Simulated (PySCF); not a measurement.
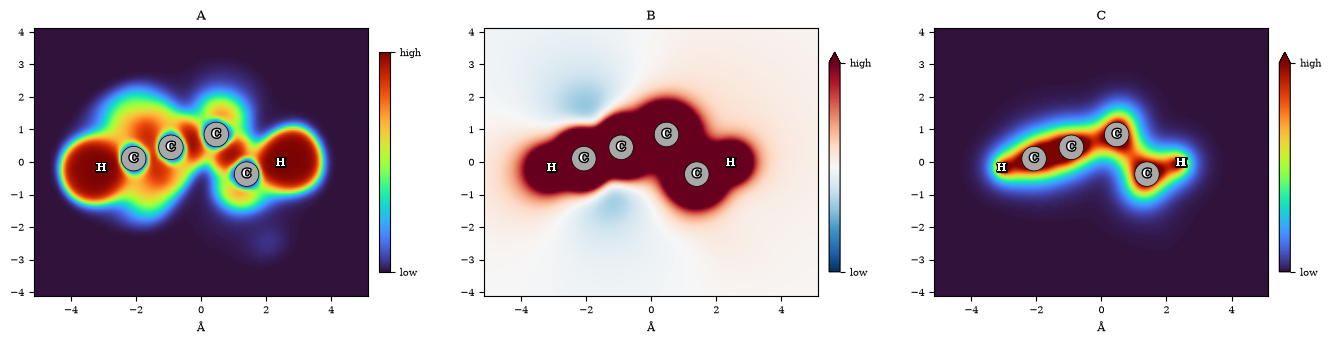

C5H8: 3 fields on the plane of atoms C2, C3 and C4, with unlabelled colour scales. Grey discs cover the atomic cores.

Geometry: GFN2-xTB.

Theory: PBE0/pcSseg-1, SCF density, in a chloroform solvent model, non-relativistic (PySCF 2.14.0).

> The panels show electron density, electron localisation function and electrostatic potential in some order. Assign them.

Panel A: electron localisation function. Panel B: electrostatic potential (strongly positive close to the atoms, with negative regions outside electron-rich atoms). Panel C: electron density. From the grid: C–C (1.20 Å): the density is about 2.8 e/Å³ at the midpoint; the ELF peaks at about 0.85 between the atoms (a multiple bond). C–H (1.05 Å): ρ is about 2.1 e/Å³ halfway; the ELF climbs to about 1 towards the hydrogen, as it does in any bond to H: an ordinary covalent bond to hydrogen.

Time and hardware: the PBE0/pcSseg-1 NMR shielding run behind this (13 atoms in its input) took 12 s (wall time) on one thread of Arm Neoverse V2, with a peak memory of 0.63 GiB. The host was shared with other jobs.
